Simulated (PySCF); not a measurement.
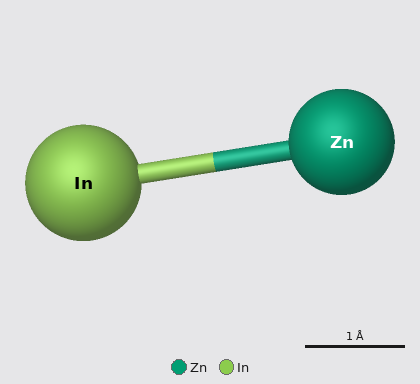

A diatomic species, drawn at its wB97X/3-21G (UKS) bond length. State: neutral, doublet. Singly occupied orbitals: π↑. Program: PySCF 2.14.0; non-relativistic.

Give the equilibrium distance, the harmonic wavenumber and the dissociation energy to ground-configuration atoms with CCSD(T)/3-21G (ROHF); M06-2X/3-21G (UKS); wB97X/3-21G (UKS).

The species is InZn.

```tsv
level	r_e (Å)	ω_e (cm⁻¹)	D_e (eV)
CCSD(T)/3-21G (ROHF)	2.969	78	0.24
M06-2X/3-21G (UKS)	2.804	103	0.49
wB97X/3-21G (UKS)	2.669	123	0.61
```
